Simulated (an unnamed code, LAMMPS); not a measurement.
# Ionic liquid MMIM+ dicyanamide with Li salt at 350 K (69 atoms): cost and accuracy of settings, part 2 of 4

Aim: see how far forces, energy, pressure and gap of ionic liquid MMIM+ dicyanamide with Li salt at 350 K (69 atoms) move when the settings change, and what each change costs. A setting counts as converged where the r.m.s. difference of forces stays under 1 % of the r.m.s. force.

unnamed code; Kohn-Sham DFT, PBE+D4, PAW (set soft_2), plane waves.

The cell: 23 C, 18 N, 27 H and 1 Li. The network of contacts between molecules at the start is that of the classical potential that made the cell. The density was typed from a rule of thumb and may lie off the real one at this temperature. Sampling is at Γ alone, for a cell whose shortest periodic width is 9 Å.

So far. Step 3 (Plane-wave single point): The r.m.s. force component of 1.4 eV/Å and the pressure of -3.0 GPa set the scale for the differences below.

## Step 4: Functional HSE06+D4

HSE06 mixes in a quarter of exact exchange at short range, which counters self-interaction, at a higher cost. Besides, the parameters of the dispersion term change with the functional.

This step: Kohn-Sham DFT, HSE06+D4, PAW (set soft_2), plane waves (unnamed code).

input.yaml

```yaml
crystal:
  lattice:
    - [9.21435, 0.0, 0.0]
    - [0.0, 9.21435, 0.0]
    - [0.0, 0.0, 9.21435]
  atoms:
    [... the 69 atom lines of step 3 ...]
kpoints:
  mp_grid: { grid: [1, 1, 1] }
hamiltonian:
  xc: hse06
  dispersion: d4
scf:
  occupations: { method: fixed }
output:
  forces: true
  stress: true
  populations: intrinsic
  dos:
    method: { smearing: { sigma: 0.1 } }
    de: 0.1
    projected: { site_lists: { C: [C], H: [H], Li: [Li], "N": ["N"] } }
  eigenvalues: true
```

Run with:

```sh
> dft run input.yaml --threads 4 --pin off --max-ram 8192MiB --backend cpu --events-out ev --progress --plain --runs-dir out
```

Numbers of over 12 decimals in the logs are rounded to 6 here.

Log:

```text
Warning: output.stress: scf.convergence.dr2_threshold = 1e-7 eV (the SCF's general default) is looser than the 1.6e-9 eV advised for a printed stress (1e-10 eV for each atom of the cell: 69, of which 16 are counted). What an SCF threshold leaves in a stress goes as its square root, and in the free energy as the threshold itself, and one threshold admits the most on a small cell: [...]
Warning: output.stress: scf.exx.energy_threshold = 1e-6 eV is looser than the 1.6e-7 eV advised for a stress under a hybrid functional (1e-8 eV for each atom of the cell: 69, of which 16 are counted). Every SCF of the exchange loop can meet its threshold on dr2 while the loop round them stops early: [...]
exact exchange: scf.exx.singularity resolves to wigner_seitz, which cuts the screened interaction at the faces of the exchange supercell's Wigner-Seitz cell, so that each pair interacts once, at the shortest of its separations (the periodic images that this leaves out come, [...]
[...]
davidson cushion auto → on  (no smearing: the cushion is to keep the highest requested band from converging to the state above it; pin scf.eigensolver.cushion to override)
Crystal: 69 atoms, lattice volume = 782.337 Å³
Basis set: ecut = 420 eV, 15419 PW (Γ), exchange–correlation on 128×128×128 points (8 copies of the dense FFT grid, shifted against one another)
Bands: 175, of which v1, the nominal top of the filled ones, is band 106 counted from 1 (105 counted from 0)
Symmetry: 1 space group operations
[...]
k-points: 1
[...]
SCF iter   1: F=—  HF=-13312.002945 eV  |F-HF|=—  |Δ(HF+E_count)|=         —  Δρ=6.26e-3  dr2=4.29e-1  ethr=1.77e-3  ⟨swp⟩=8.0  Hψ=913  notcnv=0
[...]
SCF iter   5: F=—  HF=-13311.946487 eV  |F-HF|=—  |Δ(HF+E_count)|=   1.37e-3  Δρ=4.29e-4  dr2=1.07e-3  ethr=4.02e-6  ⟨swp⟩=3.0  Hψ=451  notcnv=0
SCF iter   6: F=-13311.947055 eV  HF=-13311.946977 eV  |F-HF|=7.78e-5  |Δ(HF+E_count)|=   4.90e-4  Δρ=1.71e-4  dr2=1.39e-4  ethr=5.07e-7  ⟨swp⟩=4.0  Hψ=468  notcnv=0
SCF 1 stopped early in 6 iterations: F = -13311.947055 eV  dr2 = 1.39e-4
[...]
Exchange kernel: α = 0.2500, screened, ω = 0.2079 Å⁻¹, Wigner–Seitz truncation, v(0) = 863.1610 eV·Å³, q-mesh 1×1×1, nearest image of the exchange supercell L = 9.21 Å, pair-density grid 45×45×45, without the augmentation charges, whose exchange is taken in its separable form (sized by the pseudopotential files, 64×64×64 at the most)
Frozen-core exchange: fock
SCF iter   1: F=—  HF=-13308.913948 eV  |F-HF|=—  |Δ(HF+E_count)|=         —  Δρ=7.33e-3  dr2=2.79e-1  ethr=6.55e-7  ⟨swp⟩=10.0  Hψ=1093  notcnv=0
[...]
SCF iter   9: F=—  HF=-13308.882858 eV  |F-HF|=—  |Δ(HF+E_count)|=   1.99e-5  Δρ=8.85e-5  dr2=7.88e-5  ethr=1.05e-7  ⟨swp⟩=6.0  Hψ=511  notcnv=0
SCF iter  10: F=-13308.882829 eV  HF=-13308.882840 eV  |F-HF|=1.07e-5  |Δ(HF+E_count)|=   1.77e-5  Δρ=3.53e-5  dr2=1.30e-5  ethr=3.28e-8  ⟨swp⟩=6.0  Hψ=408  notcnv=0
SCF 2 stopped early in 10 iterations: F = -13308.882829 eV  dr2 = 1.30e-5
  Residual-converged pass: ⟨swp⟩=4.0  Hψ=448  notcnv=0  max |occ|·‖R‖ = 4.9e-6 eV (tolerance 6.7e-6 eV)  dr2=1.27e-5  dr2_onsite=2.50e-7  max |Δocc| = 0.0e0
[...]
hybrid outer 1: dexx = +7.669e-2 eV, tail = 6.74e-5 eV
[...]
Frozen-core exchange: fock
SCF iter   1: F=—  HF=-13308.882361 eV  |F-HF|=—  |Δ(HF+E_count)|=         —  Δρ=2.24e-5  dr2=3.02e-6  ethr=1.59e-7  ⟨swp⟩=6.0  Hψ=423  notcnv=0
[...]
SCF iter   4: F=—  HF=-13308.882361 eV  |F-HF|=—  |Δ(HF+E_count)|=   9.43e-9  Δρ=3.04e-6  dr2=4.55e-8  ethr=7.48e-11  ⟨swp⟩=8.0  Hψ=475  notcnv=0
SCF iter   5: F=-13308.882361 eV  HF=-13308.882361 eV  |F-HF|=5.91e-9  |Δ(HF+E_count)|=   7.89e-9  Δρ=1.02e-6  dr2=7.96e-9  ethr=2.04e-11  ⟨swp⟩=10.0  Hψ=444  notcnv=0
SCF 3 converged in 5 iterations: F = -13308.882361 eV  dr2 = 7.96e-9
[...]
hybrid outer 2: dexx = +1.112e-6 eV, tail = 2.09e-8 eV, Δε = 1.47e-3 eV (about 3.04e-5 eV left of the loop's levels), ΔF = 3.60e-3 eV/Å (tail 3.07e-4)
hybrid SCF converged: 2 outer / 15 inner (+6 warm-up), last move |dexx| = 1.11e-6 eV, tail = 2.09e-8 eV
Stability not checked: this state was not tested for a lower state beside it, because the functional holds exact exchange (a hybrid, or Hartree-Fock), whose exchange loop this test does not read (fock_operator; see scf.lower_state_search)
Free energy (F): -13308.882361 eV
Frozen-core exchange: fock
[...]
Internal energy: -13308.882361 eV  (E = F + TS)
E sigma→0 (E₀):  -13308.882361 eV
Fermi energy:    -0.059746 eV
[...]
Σ components = -13308.882361   (vs F -13308.882361, Δ=0.00e0)
--- Forces (eV/Å), atoms counted from 1 ---
  atom   1  C      0.70708822    -1.75935541     0.26406004
  atom   2  N     -1.46025975     0.13408648     1.62360464
  atom   3  C      1.22044051     0.81523701     0.49071220
  atom   4  C      1.75420463    -0.77662865    -2.75230347
[...]
atom  69  Li    -0.18401782     0.02600696     0.02704817
  max |Σ_I F_I| component: 1.01e-4 eV/Å
--- Stress (GPa, compression-positive) ---
       -5.653365       1.072407       0.157259
        1.072409      -4.407047      -0.050036
        0.157258      -0.050035      -8.429739
  P = ⅓ Tr σ = -6.1634 GPa (-61.634 kbar)
--- Band table (eV) ---
[...]
--- intrinsic populations: 69 sites ---
  site symbol       q [e]
     0      C      4.3988
     1      N      5.0183
     2      C      4.0852
[...]
68     Li      2.2660
  spilling = 0.000000 (of n_electrons = 212.000000)
```

Elapsed: 48 s, on 4 threads of Arm Neoverse V2, shared host; peak memory 1.4 GiB.

The program notes that the exchange threshold is loose for the stress and the SCF threshold is loose for the stress.

Forces differ from the reference by 431 meV/Å r.m.s., 30 % of their size; the pressure by -3.1 GPa and the gap by +1.4 eV. It took 48 s and 21 cycles; the reference's time can't be set against it, since the two runs asked for unlike analyses.

Read from the output:

```
free energy                                      : -13308.8824 eV
free energy per atom                             : -192.8824 eV/atom
SCF cycles                                       : 21
pressure                                         : -6.163 GPa
r.m.s. force component                           : 1.39 eV/Å
longest force                                    : 6.406 eV/Å
Fermi energy                                     : -0.05975 eV
gap (highest filled to lowest empty level) : 4 eV
```

Length of the force by element and coordination:

| element | coordination | atoms | mean length of the force (eV/Å) | spread | least | most |
| --- | --- | --- | --- | --- | --- | --- |
| C | all | 23 | 2.76 | 1.49 | 0.865 | 6.41 |
| C | 2 | 7 | 3.70 | 1.61 | 1.88 | 6.41 |
| C | 3 | 10 | 2.54 | 1.29 | 0.865 | 5.29 |
| C | 4 | 6 | 2.02 | 0.989 | 0.915 | 3.95 |
| H | all | 27 | 0.972 | 0.598 | 0.158 | 2.39 |
| Li | all | 1 | 0.188 | 0 | 0.188 | 0.188 |
| N | all | 18 | 2.33 | 1.52 | 0.337 | 5.37 |
| N | 1 | 4 | 1.35 | 0.922 | 0.337 | 2.85 |
| N | 2 | 8 | 3.10 | 1.75 | 0.803 | 5.37 |
| N | 3 | 6 | 1.95 | 0.847 | 1.03 | 3.51 |

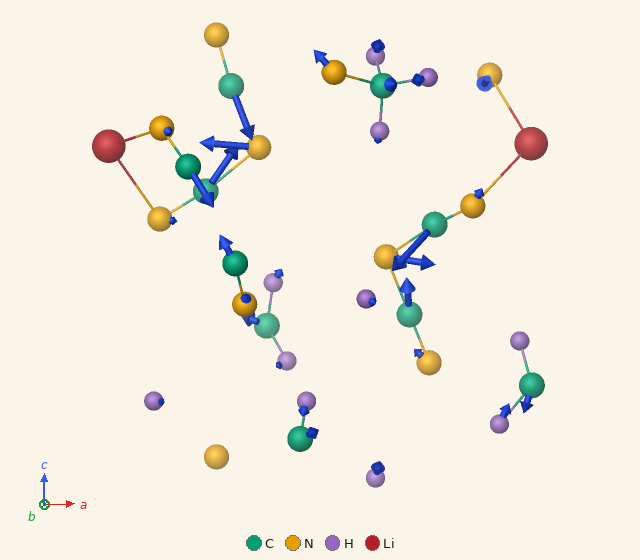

Forces as arrows; the longest in the cell is 6.41 eV/Å. Drawn is a slice 4 Å thick, seen along the normal of the ac plane. Bonds to atoms that aren't drawn are left out.

Intrinsic-atomic-orbital charges by element and coordination:

| element | coordination | atoms | mean charge (e) | spread | least | most |
| --- | --- | --- | --- | --- | --- | --- |
| C | all | 23 | -0.0437 | 0.251 | -0.417 | 0.282 |
| C | 2 | 7 | 0.238 | 0.0237 | 0.213 | 0.282 |
| C | 3 | 10 | -0.0276 | 0.113 | -0.125 | 0.229 |
| C | 4 | 6 | -0.399 | 0.0094 | -0.417 | -0.386 |
| H | all | 27 | 0.216 | 0.021 | 0.170 | 0.252 |
| Li | all | 1 | 0.734 | 0 | 0.734 | 0.734 |
| N | all | 18 | -0.308 | 0.207 | -0.518 | -0.0057 |
| N | 1 | 4 | -0.423 | 0.0014 | -0.425 | -0.422 |
| N | 2 | 8 | -0.469 | 0.0348 | -0.518 | -0.427 |
| N | 3 | 6 | -0.0182 | 0.011 | -0.0349 | -0.0057 |

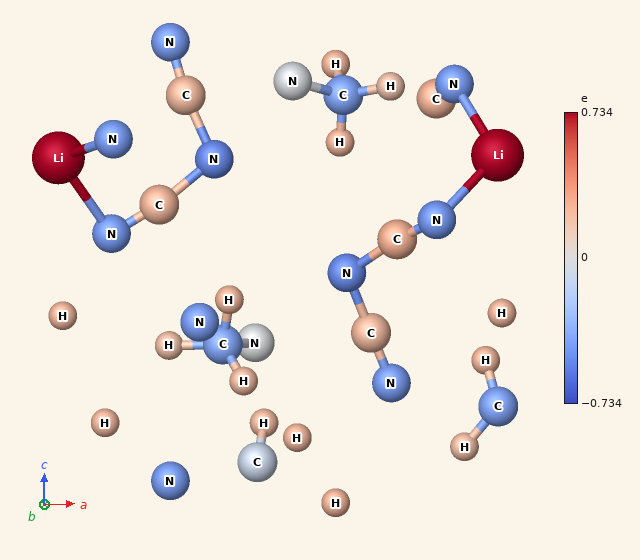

Atoms coloured by intrinsic-atomic-orbital charge. Drawn is a slice 5 Å thick, seen along the normal of the ac plane. Bonds to atoms that aren't drawn are left out.

Density of states as counts of states in windows of 1 eV (from the Fermi level), total and the larger projections:

| from (eV) | to (eV) | total | C p | N p | H s | N s | C s |
| --- | --- | --- | --- | --- | --- | --- | --- |
| -18 | -17 | 7.0 | 2.9 | 0.5 | 0.1 | 2.9 | 0.6 |
| -17 | -16 | 7.0 | 1.4 | 1.4 | 0.5 | 1.1 | 2.5 |
| -16 | -15 | 6.0 | 0.1 | 2.1 | 1.0 | 0.1 | 2.6 |
| -15 | -14 | 1.1 | 0.1 | 0.2 | 0.2 | 0.0 | 0.4 |
| -14 | -13 | 4.9 | 0.3 | 1.0 | 1.2 | 0.2 | 2.1 |
| -13 | -12 | 5.1 | 1.6 | 1.7 | 0.7 | 0.2 | 0.9 |
| -12 | -11 | 6.9 | 2.6 | 0.9 | 1.3 | 0.3 | 1.5 |
| -11 | -10 | 2.9 | 1.0 | 1.0 | 0.3 | 0.1 | 0.5 |
| -10 | -9 | 9.1 | 3.4 | 2.6 | 1.2 | 0.4 | 1.4 |
| -9 | -8 | 8.3 | 3.5 | 3.6 | 0.5 | 0.1 | 0.5 |
| -8 | -7 | 20.4 | 10.2 | 4.5 | 4.5 | 0.2 | 0.7 |
| -7 | -6 | 9.5 | 5.0 | 2.2 | 2.0 | 0.0 | 0.1 |
| -6 | -5 | 28.6 | 13.4 | 7.6 | 5.0 | 1.7 | 0.3 |
| -5 | -4 | 17.1 | 4.7 | 9.0 | 0.5 | 2.4 | 0.2 |
| -4 | -3 | 16.5 | 5.4 | 9.4 | 0.3 | 1.2 | 0.1 |
| -3 | -2 | 14.1 | 5.2 | 7.5 | 0.8 | 0.4 | 0.1 |
| -2 | -1 | 9.6 | 4.0 | 4.6 | 0.1 | 0.7 | 0.1 |
| -1 | 0 | 7.2 | 0.1 | 6.9 | 0.0 | 0.0 | 0.0 |
| 0 | 1 | 0.8 | 0.0 | 0.8 | 0.0 | 0.0 | 0.0 |
| 1 | 3 | 0.0 | 0.0 | 0.0 | 0.0 | 0.0 | 0.0 |
| 3 | 4 | 1.2 | 0.6 | 0.4 | 0.1 | 0.0 | 0.0 |
| 4 | 5 | 8.9 | 5.3 | 2.0 | 0.6 | 0.1 | 0.2 |

With fixed occupations the program's Fermi level is the highest filled level; weight inside the gap is the broadening of levels at its edges.

Between -26 and -18 eV lie 28 more states.

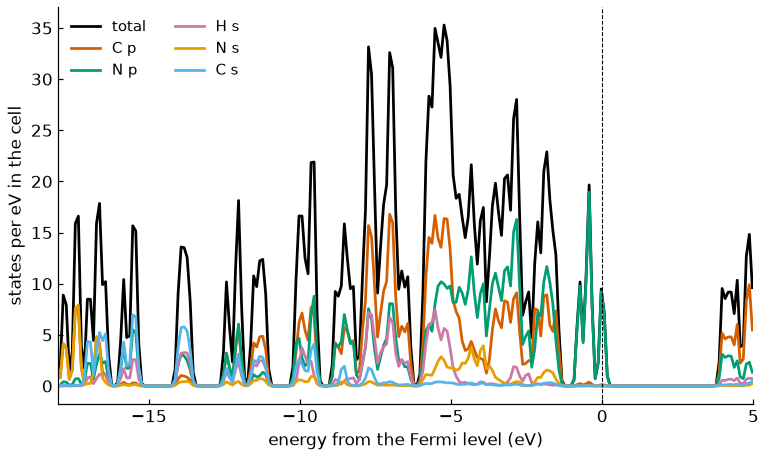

Total and projected density of states, with the broadening of the input.

The levels nearest the highest filled one (over half full), pooled over k-points and spins:

| level less the highest filled one (eV) | occupation |
| --- | --- |
| -1.66 | 2 |
| -1.52 | 2 |
| -0.751 | 2 |
| -0.468 | 2 |
| -0.419 | 2 |
| 0 | 2 |
| 4.00 | 0 |
| 4.22 | 0 |
| 4.45 | 0 |
| 4.78 | 0 |
| 4.90 | 0 |
| 5.10 | 0 |

## Step 5: Cutoff 250 eV

The basis is cut, and this run measures the price in accuracy. It goes from 420 to 250 eV.

This step: Kohn-Sham DFT, PBE+D4, PAW (set soft_2), plane waves (unnamed code).

input.yaml, the sections that differ from step 4:

```yaml
hamiltonian:
  xc: pbe
  dispersion: d4
output:
  forces: true
  stress: true
  populations: intrinsic
  dos:
    method: { smearing: { sigma: 0.08 } }
    de: 0.1
    projected: { site_lists: { C: [C], H: [H], Li: [Li], "N": ["N"] } }
  eigenvalues: true
basis:
  ecutwfc: "250 eV"
# crystal, kpoints, scf: as in step 4
```

Log:

```text
Warning: basis.ecutwfc = 250 eV is below the records' recommended 420 eV, and the density's cutoff is lower with it unless basis.ecutrho_ratio is high enough to keep the records' density cutoff: compare with a run at a higher cutoff
[...]
Crystal: 69 atoms, lattice volume = 782.337 Å³
Basis set: ecut = 250 eV, 7075 PW (Γ), exchange–correlation on 96×96×96 points (8 copies of the dense FFT grid, shifted against one another)
Bands: 175, of which v1, the nominal top of the filled ones, is band 106 counted from 1 (105 counted from 0)
Symmetry: 1 space group operations
[...]
k-points: 1
[...]
SCF iter   1: F=—  HF=-13280.368049 eV  |F-HF|=—  |Δ(HF+E_count)|=         —  Δρ=2.41e-2  dr2=1.75e0  ethr=1.77e-3  ⟨swp⟩=5.0  Hψ=603  notcnv=0  defer=67
[...]
SCF iter  12: F=-13280.281184 eV  HF=-13280.281184 eV  |F-HF|=2.33e-10  |Δ(HF+E_count)|=   5.32e-9  Δρ=8.08e-7  dr2=5.92e-9  ethr=4.72e-11  ⟨swp⟩=4.0  Hψ=391  notcnv=0
SCF 1 converged in 12 iterations: F = -13280.281184 eV  dr2 = 5.92e-9
[...]
SCF converged after 12 iterations
Free energy (F): -13280.281184 eV
[...]
Internal energy: -13280.281184 eV  (E = F + TS)
E sigma→0 (E₀):  -13280.281184 eV
Fermi energy:    0.848552 eV
[...]
--- Forces (eV/Å), atoms counted from 1 ---
  atom   1  C      1.17882704    -1.18312677     0.09356846
  atom   2  N     -1.22564767     0.57455911     1.48202364
  atom   3  C      1.16710745     1.58852415     1.07236420
  atom   4  C      0.92104929    -1.04324542    -1.81606638
  atom   5  N     -1.17438946     0.47181775    -0.35701394
  atom   6  C     -1.62114210     0.26880410     3.10686514
  atom   7  C      0.11100048    -1.55695008    -0.70719330
  atom   8  H      0.36915544     1.60772735     1.28296762
  atom   9  H     -0.71616923     0.85525362    -0.29982613
  atom  10  H     -0.12125364    -0.13201658    -0.92062873
  atom  11  H     -0.21663000    -0.40239812    -0.59816700
  atom  12  H     -0.36121957    -0.27698751     0.43490293
  atom  13  H      0.21671059    -0.38603100    -0.15576612
  atom  14  H      0.67440985     0.26103617    -0.23682512
[...]
atom  68  N      0.45151381    -0.04707364    -0.87587050
  atom  69  Li    -0.17008952     0.01290799     0.04534569
  max |Σ_I F_I| component: 2.14e-5 eV/Å
--- Stress (GPa, compression-positive) ---
       -1.483654       1.514020      -0.535916
        1.514021       1.198361      -0.128244
       -0.535916      -0.128242      -1.521414
  P = ⅓ Tr σ = -0.6022 GPa (-6.022 kbar)
--- Band table (eV) ---
[...]
--- intrinsic populations: 69 sites ---
  site symbol       q [e]
     0      C      4.4079
     1      N      5.0050
     2      C      4.0895
[...]
68     Li      2.2678
  spilling = 0.000000 (of n_electrons = 212.000000)
```

Wall time 3.6 s (4 threads); peak memory 0.47 GiB.

The program notes that the cutoff lies under the one recommended for these potentials.

Forces differ from the reference by 291 meV/Å r.m.s., 20 % of their size, far over a tolerance of 1 %; the energy by +466 meV/atom, the pressure by +2.4 GPa and the gap by +0.026 eV. The setting is coarser than the default on purpose.

## Step 6: Functional PBE0+D4

PBE0 mixes in a quarter of exact exchange at all ranges. Besides, the parameters of the dispersion term change with the functional.

This step: Kohn-Sham DFT, PBE0+D4, PAW (set soft_2), plane waves (unnamed code).

input.yaml: that of step 5 with these lines changed.

```diff
@@ -10,3 +10,3 @@
 hamiltonian:
-  xc: pbe
+  xc: pbe0
   dispersion: d4
@@ -23,3 +23 @@
   eigenvalues: true
-basis:
-  ecutwfc: "250 eV"
```

Log:

```text
[...]
Crystal: 69 atoms, lattice volume = 782.337 Å³
Basis set: ecut = 420 eV, 15419 PW (Γ), exchange–correlation on 128×128×128 points (8 copies of the dense FFT grid, shifted against one another)
Bands: 175, of which v1, the nominal top of the filled ones, is band 106 counted from 1 (105 counted from 0)
Symmetry: 1 space group operations
[...]
k-points: 1
[...]
SCF iter   1: F=—  HF=-13312.165540 eV  |F-HF|=—  |Δ(HF+E_count)|=         —  Δρ=6.26e-3  dr2=4.29e-1  ethr=1.77e-3  ⟨swp⟩=8.0  Hψ=913  notcnv=0
[...]
SCF iter   5: F=—  HF=-13312.109096 eV  |F-HF|=—  |Δ(HF+E_count)|=   1.38e-3  Δρ=4.29e-4  dr2=1.07e-3  ethr=4.01e-6  ⟨swp⟩=3.0  Hψ=451  notcnv=0
SCF iter   6: F=-13312.109664 eV  HF=-13312.109586 eV  |F-HF|=7.78e-5  |Δ(HF+E_count)|=   4.90e-4  Δρ=1.71e-4  dr2=1.39e-4  ethr=5.07e-7  ⟨swp⟩=4.0  Hψ=468  notcnv=0
SCF 1 stopped early in 6 iterations: F = -13312.109664 eV  dr2 = 1.39e-4
[...]
Exchange kernel: α = 0.2500, full range, Wigner–Seitz truncation, v(0) = 2909.8613 eV·Å³, q-mesh 1×1×1, nearest image of the exchange supercell L = 9.21 Å, pair-density grid 45×45×45, without the augmentation charges, whose exchange is taken in its separable form (sized by the pseudopotential files, 64×64×64 at the most)
Frozen-core exchange: fock
SCF iter   1: F=—  HF=-13311.666987 eV  |F-HF|=—  |Δ(HF+E_count)|=         —  Δρ=7.10e-3  dr2=2.59e-1  ethr=6.55e-7  ⟨swp⟩=10.0  Hψ=1093  notcnv=0
[...]
iter 8 solved again at ethr=2.42e-9 eV; its pass at ethr=1.29e-7 eV (dr2=5.14e-6 eV) is discarded
SCF iter   8: F=-13311.663533 eV  HF=-13311.663536 eV  |F-HF|=2.31e-6  |Δ(HF+E_count)|=   1.25e-4  Δρ=4.18e-5  dr2=5.24e-6  ethr=2.42e-9  ⟨swp⟩=3.0  Hψ=862  notcnv=0
SCF 2 stopped early in 8 iterations: F = -13311.663533 eV  dr2 = 5.24e-6
[...]
hybrid outer 1: dexx = +1.020e-1 eV, tail = 5.75e-5 eV
[...]
Frozen-core exchange: fock
SCF iter   1: F=—  HF=-13311.663066 eV  |F-HF|=—  |Δ(HF+E_count)|=         —  Δρ=2.14e-5  dr2=1.97e-6  ethr=1.36e-7  ⟨swp⟩=6.0  Hψ=451  notcnv=0
[...]
SCF iter   5: F=-13311.663066 eV  HF=-13311.663066 eV  |F-HF|=1.82e-9  |Δ(HF+E_count)|=   3.40e-9  Δρ=7.16e-7  dr2=3.21e-9  ethr=8.62e-12  ⟨swp⟩=9.0  Hψ=494  notcnv=0
SCF 3 converged in 5 iterations: F = -13311.663066 eV  dr2 = 3.21e-9
[...]
Free energy (F): -13311.663066 eV
Frozen-core exchange: fock
[...]
Internal energy: -13311.663066 eV  (E = F + TS)
E sigma→0 (E₀):  -13311.663066 eV
Fermi energy:    -0.457214 eV
[...]
Σ components = -13311.663066   (vs F -13311.663066, Δ=1.82e-12)
--- Forces (eV/Å), atoms counted from 1 ---
  atom   1  C      0.71172460    -1.75875466     0.26210643
  atom   2  N     -1.47011217     0.12150673     1.62043205
  atom   3  C      1.21417594     0.80414298     0.49187504
  atom   4  C      1.76237948    -0.76816347    -2.75652334
[...]
atom  69  Li    -0.18529237     0.02651587     0.02806374
  max |Σ_I F_I| component: 7.60e-5 eV/Å
--- Stress (GPa, compression-positive) ---
       -5.752573       1.081586       0.153513
        1.081587      -4.501223      -0.041746
        0.153512      -0.041744      -8.535730
  P = ⅓ Tr σ = -6.2632 GPa (-62.632 kbar)
--- Band table (eV) ---
[...]
--- intrinsic populations: 69 sites ---
  site symbol       q [e]
     0      C      4.3987
     1      N      5.0183
     2      C      4.0851
[...]
68     Li      2.2667
  spilling = -0.000000 (of n_electrons = 212.000000)
```

Wall time 47 s (4 threads); peak memory 1.4 GiB; 2.8 min of CPU time.

Forces differ from the reference by 442 meV/Å r.m.s., 31 % of their size; the pressure by -3.2 GPa and the gap by +2.2 eV. It took 47 s and 19 cycles; the reference's time can't be set against it, since the two runs asked for unlike analyses.

[end of part 2 of 4]

[Logs are printed without paths, hosts, clocks, repeated set-up lines and the standing remarks that a program may print on its own settings, such as how far it seeks lower states.]

[Hosts, paths, dates, database ids (printed as entryN), source tags and the programs' standing remarks are cut or masked in the printed files.]
